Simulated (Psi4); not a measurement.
**Run report: MoH₄, excited-state calculation**

MoH₄, computed with TDDFT (BLYP)/3-21G, UKS (Psi4 1.11).

The geometry comes from this level: GFN2-xTB.

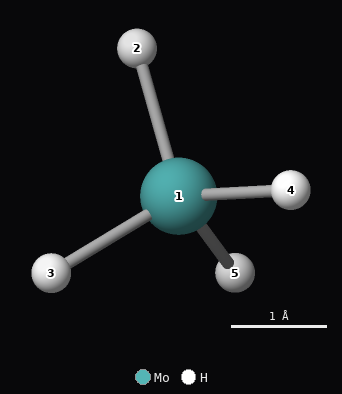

The structure (ball-and-stick view, seen at a tilt; atoms are numbered from 1 in the order of the input). Sticks mark near contacts.

Input file (calc.dat):
```python
memory 1600 mb

molecule {
  0 1
  Mo
  H 1 R2
  H 1 R3 2 A3
  H 1 R4 3 A4 2 D4
  H 1 R5 4 A5 2 D5

  R2 = 1.674082
  R3 = 1.673058
  A3 = 109.3198
  R4 = 1.673052
  A4 = 109.64949
  D4 = 120.15013
  R5 = 1.672587
  A5 = 109.65408
  D5 = 119.98891
  no_reorient
  no_com
}

set {
  basis     3-21G
  reference uks
  save_jk   true
  scf_type  pk
}

from psi4.driver.procrouting.response.scf_response import tdscf_excitations
e_tot, wfn = energy("blyp", return_wfn=True)
states = tdscf_excitations(wfn, states=4, tda=False)
```

Launch command:
```bash
psi4 calc.dat calc.out -n 1
```

What the program printed:
```
Psi4 1.11 release

   => Loading Basis Set <=

    Name: 3-21G
    Role: ORBITAL
    Keyword: BASIS

         ---------------------------------------------------------
                                   SCF
                              UKS Reference
                        1 Threads,   1525 MiB Core
         ---------------------------------------------------------

  ==> Geometry <==

    Molecular point group: c1
    Full point group: C1

    Geometry (in Angstrom), charge = 0, multiplicity = 1:

       Center              X                  Y                   Z               Mass
    ------------   -----------------  -----------------  -----------------  -----------------
         MO          -0.000097046042    -0.000060962314    -0.000065517683    97.905404820000
         H           -0.000097046042    -0.000060962314     1.674016482317     1.007825032230
         H           -0.000097046042     1.578781583231    -0.553580908383     1.007825032230
         H           -1.362560013219    -0.792791227003    -0.560758290261     1.007825032230
         H            1.372181666379    -0.780007195298    -0.553312552612     1.007825032230

  Running in c1 symmetry.

  Rotational constants: A =      2.24478  B =      2.23909  C =      2.23772 [cm^-1]
  Rotational constants: A =  67296.68713  B =  67126.33914  C =  67085.03438 [MHz]
  Nuclear repulsion =   54.294999747365679

  Charge       = 0
  Multiplicity = 1
  Electrons    = 46
  Nalpha       = 23
  Nbeta        = 23

  ==> Algorithm <==

  SCF Algorithm Type is PK.
  DIIS enabled.
  MOM disabled.
  Fractional occupation disabled.
  Guess Type is SAD.
  Energy threshold   = 1.00e-06
  Density threshold  = 1.00e-06
  Integral threshold = 1.00e-12

  ==> Primary Basis <==

  Basis Set: 3-21G
    Blend: 3-21G
    Number of shells: 22
    Number of basis functions: 47
    Number of Cartesian functions: 47
    Spherical Harmonics?: false
    Max angular momentum: 2

  ==> DFT Potential <==

   => LibXC <=

    Version 7.1.2

   => Composite Functional: BLYP <=

    BLYP GGA Exchange-Correlation Functional

    Deriv               =              1
    GGA                 =           TRUE
    Meta                =          FALSE

    Exchange Hybrid     =          FALSE
    MP2 Hybrid          =          FALSE

   => Exchange Functionals <=

    1.0000     XC_GGA_X_B88

   => Correlation Functionals <=

    1.0000     XC_GGA_C_LYP

   => LibXC Density Thresholds  <==

    XC_GGA_C_LYP:  1.00E-14
    XC_GGA_X_B88:  1.00E-15

   => Molecular Quadrature <=

    Radial Scheme          =       TREUTLER
    Pruning Scheme         =           NONE
    Nuclear Scheme         =       TREUTLER

    Blocking Scheme        =         OCTREE
    BS radius alpha        =              1
    Pruning alpha          =              1
    Radial Points          =             75
    Spherical Points       =            302
    Total Points           =         110257
    Total Blocks           =            874
    Max Points             =            256
    Max Functions          =             47
    Weights Tolerance      =       1.00E-15

  ==> Integral Setup <==

  Using in-core PK algorithm.
   Calculation information:
      Number of atoms:                   5
      Number of AO shells:              22
      Number of primitives:             45
      Number of atomic orbitals:        47
      Number of basis functions:        47

      Integral cutoff                 1.00e-12
      Number of threads:                 1

  Performing in-core PK
  Using 1273512 doubles for integral storage.
  We computed 32131 shell quartets total.
  Whereas there are 32131 unique shell quartets.

  ==> DiskJK: Disk-Based J/K Matrices <==

    J tasked:                  Yes
    K tasked:                   No
    wK tasked:                  No
    Memory [MiB]:             1031
    Schwarz Cutoff:          1E-12

  Cached 100.0% of DFT collocation blocks in 0.110 [GiB].

  Minimum eigenvalue in the overlap matrix is 1.4727829746E-03.
  Reciprocal condition number of the overlap matrix is 2.7380148028E-04.
    Using symmetric orthogonalization.

  ==> Pre-Iterations <==

  SCF Guess: Superposition of Atomic Densities via on-the-fly atomic UHF (no occupation information).

   -------------------------
    Irrep   Nso     Nmo
   -------------------------
     A         47      47
   -------------------------
    Total      47      47
   -------------------------

  ==> Iterations <==

                        Total Energy        Delta E     RMS |[F,P]|

   @UKS iter SAD: -3959.61555862012210   -3.95962e+03   0.00000e+00
   @UKS iter   1: -3957.99275526818928    1.62280e+00   5.11720e-02 DIIS/ADIIS
   @UKS iter   2: -3938.55257596580213    1.94402e+01   1.26422e-01 ADIIS
   @UKS iter   3: -3958.83859415136340   -2.02860e+01   3.22073e-02 DIIS/ADIIS
   @UKS iter   4: -3960.81477127203016   -1.97618e+00   1.81352e-02 DIIS/ADIIS
   @UKS iter   5: -3961.19455589902645   -3.79785e-01   6.43415e-03 DIIS/ADIIS
   @UKS iter   6: -3961.22302466736028   -2.84688e-02   4.13004e-03 DIIS/ADIIS
   @UKS iter   7: -3961.24328905088350   -2.02644e-02   2.57555e-03 DIIS/ADIIS
   @UKS iter   8: -3961.24228707333350    1.00198e-03   2.20093e-03 DIIS/ADIIS
   @UKS iter   9: -3961.24647632743063   -4.18925e-03   1.80675e-03 DIIS/ADIIS
   @UKS iter  10: -3961.24260200347544    3.87432e-03   2.36203e-03 DIIS/ADIIS
   @UKS iter  11: -3961.24311169435759   -5.09691e-04   2.24274e-03 DIIS/ADIIS
   @UKS iter  12: -3961.24829366664471   -5.18197e-03   1.63523e-03 DIIS/ADIIS
   @UKS iter  13: -3961.24657754803957    1.71612e-03   1.60515e-03 DIIS/ADIIS
   @UKS iter  14: -3961.24813566321200   -1.55812e-03   1.65457e-03 DIIS/ADIIS
   @UKS iter  15: -3961.24682612244533    1.30954e-03   1.71741e-03 DIIS/ADIIS
   @UKS iter  16: -3961.24656400406093    2.62118e-04   1.66064e-03 DIIS/ADIIS
   @UKS iter  17: -3961.24774139233750   -1.17739e-03   1.53985e-03 DIIS/ADIIS
   @UKS iter  18: -3961.24004174425681    7.69965e-03   2.87901e-03 DIIS/ADIIS
   @UKS iter  19: -3961.24071649050984   -6.74746e-04   2.81848e-03 DIIS/ADIIS
   @UKS iter  20: -3961.24068176021365    3.47303e-05   2.83022e-03 DIIS/ADIIS
   @UKS iter  21: -3961.23792119779591    2.76056e-03   3.08154e-03 DIIS/ADIIS
   @UKS iter  22: -3961.24442163756976   -6.50044e-03   2.36393e-03 DIIS/ADIIS
   @UKS iter  23: -3961.24400573830508    4.15899e-04   2.49862e-03 DIIS/ADIIS
   @UKS iter  24: -3961.24620562353812   -2.19989e-03   2.21611e-03 DIIS/ADIIS
   @UKS iter  25: -3961.23919694328288    7.00868e-03   2.34653e-03 DIIS/ADIIS
   @UKS iter  26: -3961.24576873703700   -6.57179e-03   1.71566e-03 DIIS/ADIIS
   @UKS iter  27: -3961.24930665370402   -3.53792e-03   1.75052e-03 DIIS/ADIIS
   @UKS iter  28: -3961.24101122688489    8.29543e-03   2.21997e-03 DIIS/ADIIS
   @UKS iter  29: -3961.24992693111335   -8.91570e-03   2.05685e-03 DIIS/ADIIS
   @UKS iter  30: -3961.24941470202884    5.12229e-04   2.21094e-03 DIIS/ADIIS
   @UKS iter  31: -3961.25981109750273   -1.03964e-02   1.63997e-03 DIIS/ADIIS
   @UKS iter  32: -3961.24336312249443    1.64480e-02   2.71239e-03 DIIS/ADIIS
   @UKS iter  33: -3961.24025459754375    3.10852e-03   2.95529e-03 DIIS/ADIIS
   @UKS iter  34: -3961.24514552711207   -4.89093e-03   2.58118e-03 DIIS/ADIIS
   @UKS iter  35: -3961.24461730255689    5.28225e-04   2.59553e-03 DIIS/ADIIS
   @UKS iter  36: -3961.24037478915170    4.24251e-03   2.25065e-03 DIIS/ADIIS
   @UKS iter  37: -3961.23791913333980    2.45566e-03   2.44522e-03 DIIS/ADIIS
   @UKS iter  38: -3961.24905437051575   -1.11352e-02   1.84658e-03 DIIS/ADIIS
   @UKS iter  39: -3961.24786801316441    1.18636e-03   1.92166e-03 DIIS/ADIIS
   @UKS iter  40: -3961.27391339762289   -2.60454e-02   1.68847e-03 DIIS/ADIIS
   @UKS iter  41: -3961.28121987537043   -7.30648e-03   1.50623e-03 DIIS/ADIIS
   @UKS iter  42: -3961.27892444431291    2.29543e-03   1.68759e-03 DIIS/ADIIS
   @UKS iter  43: -3961.27589887776458    3.02557e-03   1.78875e-03 DIIS/ADIIS
   @UKS iter  44: -3961.28970773165838   -1.38089e-02   1.18451e-03 DIIS/ADIIS
   @UKS iter  45: -3961.29810348199135   -8.39575e-03   1.25780e-04 DIIS/ADIIS
   @UKS iter  46: -3961.29788826145887    2.15221e-04   2.28146e-04 DIIS/ADIIS
   @UKS iter  47: -3961.29814533530543   -2.57074e-04   3.97449e-05 DIIS
   @UKS iter  48: -3961.29815031501221   -4.97971e-06   1.99504e-05 DIIS
   @UKS iter  49: -3961.29815213421898   -1.81921e-06   5.49331e-06 DIIS
   @UKS iter  50: -3961.29815220428145   -7.00625e-08   2.30858e-06 DIIS
   @UKS iter  51: -3961.29815222338129   -1.90998e-08   2.51084e-07 DIIS
  Energy and wave function converged.

  ==> Post-Iterations <==

   Electrons on quadrature grid:
      Nalpha   =   23.0000013077 ; deviation = 1.308e-06
      Nbeta    =   23.0000013153 ; deviation = 1.315e-06
      Ntotal   =   46.0000026230 ; deviation = 2.623e-06

   @Spin Contamination Metric:   1.000161463E+00
   @S^2 Expected:                0.000000000E+00
   @S^2 Observed:                1.000161463E+00
   @S   Expected:                0.000000000E+00
   @S   Observed:                0.000000000E+00

    Orbital Energies [Eh]
    ---------------------

    Alpha Occupied:

       1A   -706.266747     2A    -98.543862     3A    -90.471301
       4A    -90.469561     5A    -90.468391     6A    -16.892079
       7A    -13.686349     8A    -13.683992     9A    -13.683454
      10A     -8.436186    11A     -8.434456    12A     -8.434407
      13A     -8.433313    14A     -8.429488    15A     -2.275958
      16A     -1.384795    17A     -1.370824    18A     -1.358537
      19A     -0.292648    20A     -0.283853    21A     -0.282370
      22A     -0.280659    23A     -0.178859

    Alpha Virtual:

      24A     -0.137060    25A     -0.094625    26A     -0.092433
      27A     -0.090119    28A      0.025746    29A      0.052511
      30A      0.053055    31A      0.053454    32A      0.164776
      33A      0.167708    34A      0.168941    35A      0.170931
      36A      0.369504    37A      0.693859    38A      0.721421
      39A      0.850488    40A      0.851335    41A      0.852493
      42A      1.082391    43A      1.084168    44A      1.086551
      45A      1.110891    46A      2.323614    47A    126.686792

    Beta Occupied:

       1A   -706.266747     2A    -98.543862     3A    -90.471262
       4A    -90.469635     5A    -90.468355     6A    -16.892079
       7A    -13.686297     8A    -13.684066     9A    -13.683432
      10A     -8.436158    11A     -8.434457    12A     -8.434433
      13A     -8.433287    14A     -8.429515    15A     -2.275959
      16A     -1.384499    17A     -1.371498    18A     -1.358162
      19A     -0.292648    20A     -0.283805    21A     -0.282453
      22A     -0.280625    23A     -0.178933

    Beta Virtual:

      24A     -0.136983    25A     -0.094573    26A     -0.092555
      27A     -0.090060    28A      0.025746    29A      0.052524
      30A      0.053030    31A      0.053465    32A      0.164839
      33A      0.167563    34A      0.168955    35A      0.170993
      36A      0.369504    37A      0.693809    38A      0.721476
      39A      0.850488    40A      0.851341    41A      0.852481
      42A      1.082404    43A      1.084079    44A      1.086620
      45A      1.110895    46A      2.323612    47A    126.686792

    Final Occupation by Irrep:
              A
    DOCC [    23 ]
    SOCC [     0 ]
    NA   [    23 ]
    NB   [    23 ]

  @UKS Final Energy: -3961.29815222338129

   => Energetics <=

    Nuclear Repulsion Energy =             54.2949997473656794
    One-Electron Energy =               -5577.2395769012837263
    Two-Electron Energy =                1684.2874375886426606
    DFT Exchange-Correlation Energy =    -122.6410126581064048
    Empirical Dispersion Energy =           0.0000000000000000
    VV10 Nonlocal Energy =                  0.0000000000000000
    Total Energy =                      -3961.2981522233812939

  UHF NO Occupations:
  HONO-2 :   21  A 1.9999512
  HONO-1 :   22  A 1.9999392
  HONO-0 :   23  A 1.0123667
  LUNO+0 :   24  A 0.9876333
  LUNO+1 :   25  A 0.0000608
  LUNO+2 :   26  A 0.0000488
  LUNO+3 :   27  A 0.0000467

Computation Completed

Properties will be evaluated at   0.000000,   0.000000,   0.000000 [a0]

Properties computed using the SCF density matrix

 Multipole Moments:

 ------------------------------------------------------------------------------------
     Multipole            Electronic (a.u.)      Nuclear  (a.u.)        Total (a.u.)
 ------------------------------------------------------------------------------------

 L = 1.  Multiply by 2.5417464519 to convert [e a0] to [Debye]
 Dipole X            :         -0.0148920            0.0101131           -0.0047789
 Dipole Y            :         -0.0095138            0.0063528           -0.0031610
 Dipole Z            :         -0.0104986            0.0068276           -0.0036710
 Magnitude           :                                                    0.0068049

 ------------------------------------------------------------------------------------

	total time  =          7 seconds =       0.12 minutes

******************************************************************************************
**********                               WARNING                                **********
**********       The names of excited state variables changed between 1.5       **********
**********     and 1.6. For a quick solution, remove the symmetry specifier     **********
**********   from the variable name. For full details, see 'Notes on Psivars'   **********
**********                        in the documentation.                         **********
******************************************************************************************

         ---------------------------------------------------------
                         TDSCF excitation energies
         ---------------------------------------------------------

  ==> Options <==

     Residual threshold  : 1.0000e-04
     Initial guess       : denominators
     Reference           : UHF
     Solver type         : RPA (Hamiltonian)

  ==> Requested Excitations <==

      4 singlet states with A symmetry

  ==> Seeking the lowest 4 singlet states with A symmetry

                        Generalized Hamiltonian Solver

  ==> Options <==

    Max number of iterations        = 60
    Eigenvector tolerance           = 1.0000e-04
    Max number of expansion vectors = 800

  => Iterations <=
                              Max[D[value]]     Max[|R|]   # vectors
  HamiltonianSolver iter   1:   8.17111e-02  8.70021e-02     16
  HamiltonianSolver iter   2:   3.89819e-03  2.50733e-02     20
  HamiltonianSolver iter   3:   9.11900e-05  2.93992e-03     28
  HamiltonianSolver iter   4:   2.14055e-06  5.99068e-04     36
  HamiltonianSolver iter   5:   8.86672e-08  1.88747e-04     44
  HamiltonianSolver iter   6:   9.02689e-09  7.01800e-05     46      Converged

******************************************************************************************
**********                               WARNING                                **********
**********  Length-gauge rotatory strengths are **NOT** gauge-origin invariant  **********
******************************************************************************************

                                    Excitation Energy         Total Energy        Oscillator Strength             Rotatory Strength
     #   Sym: GS->ES (Trans)        au              eV              au          au (length)    au (velocity)    au (length)    au (velocity)
    ---- -------------------- --------------- --------------- --------------- --------------- --------------- --------------- ---------------
     1        A->A (1 A)       0.00177         0.04805        -3961.29639      0.0000          0.0000         -0.0000         -0.0000
     2        A->A (1 A)       0.06004         1.63366        -3961.23812      0.0000          0.0000          0.0000          0.0000
     3        A->A (1 A)       0.07970         2.16866        -3961.21846      0.0000          0.0000         -0.0001          0.0014
     4        A->A (1 A)       0.08139         2.21481        -3961.21676      0.0003          0.0060         -0.0161         -0.0779

Contributing excitations and de-excitations
Only contributions with abs(coeff) > 1.00e-01 will be printed:

Excited State    1 (1 A):   0.00177 au   25802.08 nm f = 0.0000
Alpha orbitals:
  Sums of squares: Xssq =  3.241286e+00; Yssq =  2.737795e+00; Xssq - Yssq =  5.034907e-01
     23a (a) ->  24a (a)   -1.798694 (323.530%)
     23a (a) <-  24a (a)   -1.652877 (273.200%)
Beta orbitals:
  Sums of squares: Xssq =  3.206788e+00; Yssq =  2.710278e+00; Xssq - Yssq =  4.965093e-01
     23a (b) ->  24a (b)    1.789151 (320.106%)
     23a (b) <-  24a (b)    1.644607 (270.473%)

Excited State    2 (1 A):   0.06004 au   758.93 nm f = 0.0000
Alpha orbitals:
  Sums of squares: Xssq =  5.145402e-01; Yssq =  1.795856e-02; Xssq - Yssq =  4.965817e-01
     23a (a) ->  24a (a)   -0.713369 (50.889%)
     23a (a) <-  24a (a)    0.127749 ( 1.632%)
Beta orbitals:
  Sums of squares: Xssq =  5.212648e-01; Yssq =  1.784645e-02; Xssq - Yssq =  5.034183e-01
     23a (b) ->  24a (b)   -0.718109 (51.568%)
     23a (b) <-  24a (b)    0.127350 ( 1.622%)

Excited State    3 (1 A):   0.07970 au   571.71 nm f = 0.0000
Alpha orbitals:
  Sums of squares: Xssq =  5.075292e-01; Yssq =  1.033383e-03; Xssq - Yssq =  5.064958e-01
     23a (a) ->  26a (a)   -0.709460 (50.333%)
Beta orbitals:
  Sums of squares: Xssq =  4.945097e-01; Yssq =  1.005481e-03; Xssq - Yssq =  4.935042e-01
     23a (b) ->  26a (b)    0.700669 (49.094%)

Excited State    4 (1 A):   0.08139 au   559.80 nm f = 0.0003
Alpha orbitals:
  Sums of squares: Xssq =  5.554262e-01; Yssq =  1.165194e-03; Xssq - Yssq =  5.542610e-01
     23a (a) ->  25a (a)    0.350878 (12.312%)
     23a (a) ->  27a (a)    0.654880 (42.887%)
Beta orbitals:
  Sums of squares: Xssq =  4.463980e-01; Yssq =  6.589719e-04; Xssq - Yssq =  4.457390e-01
     23a (b) ->  25a (b)    0.548667 (30.104%)
     23a (b) ->  27a (b)   -0.377419 (14.245%)

******************************************************************************************
**********                               WARNING                                **********
**********       The names of excited state variables changed between 1.5       **********
**********     and 1.6. For a quick solution, remove the symmetry specifier     **********
**********   from the variable name. For full details, see 'Notes on Psivars'   **********
**********                        in the documentation.                         **********
******************************************************************************************

    Psi4 run time: 0:00:11.90
```

Results in brief:

- outcome: converged
- total energy: −3961.298152 hartree
- basis functions: 47
- ⟨S²⟩: 1.000
- HOMO: −4.87 eV
- LUMO: −3.73 eV
- dipole moment: 0.02 D
- hardware: 1 thread of Intel Xeon (Granite Rapids), 128 GiB of memory available, shared host
- wall time: 13 s
- peak memory: 0.33 GiB

The record of the run, not the program, notes: spin contaminated. ⟨S²⟩ is 1.00 against 0.00 for a pure state: the solution is spin-contaminated. The run takes a singlet; with an open-shell metal another spin state may lie lower.
